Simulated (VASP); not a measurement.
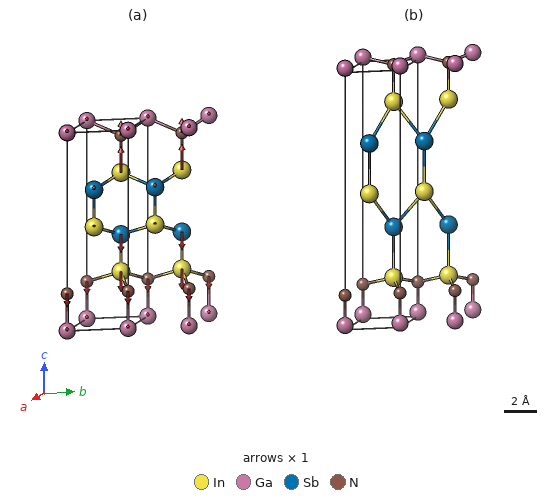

The structure of a crystal of In₃GaSb₂N₂ (a generated structure, set up in P3m1) before (left) and after (right) a relaxation, at one scale. The red arrows give the displacements (the part carried along by the change of the cell is left out), at their true length.

Style: ball-and-stick. Shown: the cell of the calculation, repeated 1 × 2 × 1 with one cell outlined, slightly off an axis.

The run lets cell and atoms move.

All numbers below come from Kohn-Sham DFT of a periodic cell, PBE, VASP PAW PBE potentials, recommended (VASP 6.6.1).

The input:
```
PREC = Normal
ENCUT = 520
EDIFF = 1E-4
ISMEAR = 0
SIGMA = 0.15
LREAL = False
LASPH = True
NELM = 60
ALGO = Fast
ISIF = 3
LWAVE = False
LCHARG = False
GGA = PE
IBRION = 2
NSW = 24
EDIFFG = -0.08
```

Command:
```bash
cat potpaw_PBE.64/In_d/POTCAR potpaw_PBE.64/Ga_d/POTCAR potpaw_PBE.64/Sb/POTCAR potpaw_PBE.64/N/POTCAR > POTCAR
mpirun -np 1 vasp_std > vasp.out
```

Describe what moved and what it gained.

Answer. The relaxation stopped without meeting its thresholds, so the last structure isn't shown to be converged. The largest move relative to the cell is that of an In atom, 1.69 Å along +c. By element the largest moves are In 1.69 Å, Sb 1.19 Å, N 0.97 Å, Ga 0.27 Å. The drawn cell changes as follows: a = b 3.900 → 3.515 Å (−9.9 %), c 12.700 → 16.491 Å (+29.9 %); the volume changes by +5.5 %. Among the contacts that change: In–N 3.969 → 2.840 Å, In–Sb 2.381 → 3.244 Å, In–Sb 2.387 → 3.146 Å, Ga–N 2.381 → 1.934 Å. Bond angles that change, for instance: In–Sb–In 109.5° → 67.9°, Sb–In–Sb 109.5° → 67.9°, Sb–In–Sb 109.4° → 139.8°. The space group stays P3m1 (No. 156). Over 23 geometry steps the energy falls by 1259 meV per atom. Largest force component: 7.1 eV/Å at the start, 1.1 eV/Å at the end. The pressure goes from 27.09 to 0.45 GPa. It ran on 1 thread of AMD EPYC 9R45 96-Core Processor (Zen 5), on a shared host.

Time and hardware: the PBE cell relaxation behind this (8 atoms in its input) lasted 6 min of wall time on one MPI rank of AMD EPYC 9R45 (Zen 5). The machine was shared with other jobs, which can slow a run.
